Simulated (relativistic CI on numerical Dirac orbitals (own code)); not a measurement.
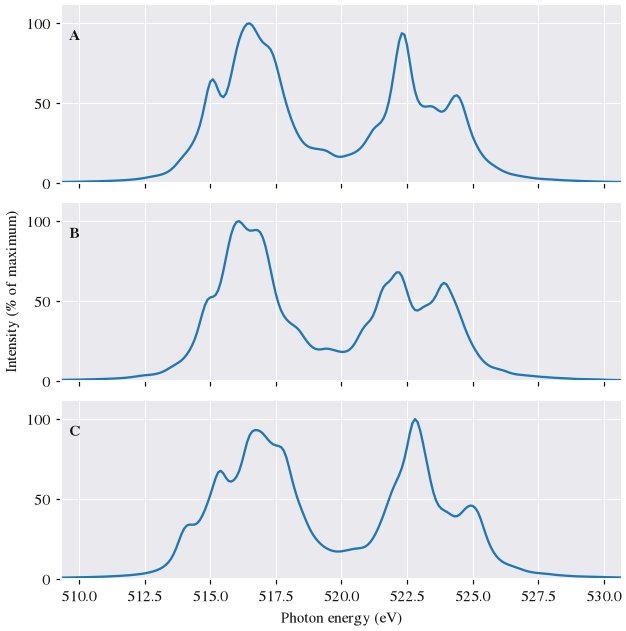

L₂,₃ X-ray absorption of V²⁺, [Ar] 3d³, in 3 environments. Multiplet model: relativistic Dirac–Coulomb–Breit theory, one configuration a step, Slater integrals scaled by 0.9, 80 K, Voigt broadening (Lorentzian 0.6 eV, Gaussian 0.3 eV full widths), computed with a radial Dirac CI code.

(1) a field of D3d symmetry with 10Dq = 12,900, Dσ = 730, Dτ = 330 cm⁻¹
(2) a field of D3d symmetry with 10Dq = 10,000, Dσ = 0, Dτ = −240 cm⁻¹
(3) a field of D3d symmetry with 10Dq = 21,700, Dσ = 890, Dτ = −380 cm⁻¹

**Which panel belongs to which field?**

A is (1), maxima at 515.1 eV (65), 516.5 eV (100), 522.3 eV (94) and 524.4 eV (55); B is (2), maxima at 516.1 eV (100), 522.2 eV (68) and 523.9 eV (61); C is (3), maxima at 515.4 eV (68), 516.7 eV (93), 522.8 eV (100) and 524.9 eV (46) (heights in % of each maximum). The ground-state spin is S = 1.50 in all.

Note: free-ion energies, so absolute edge positions are off by a few eV from solids.
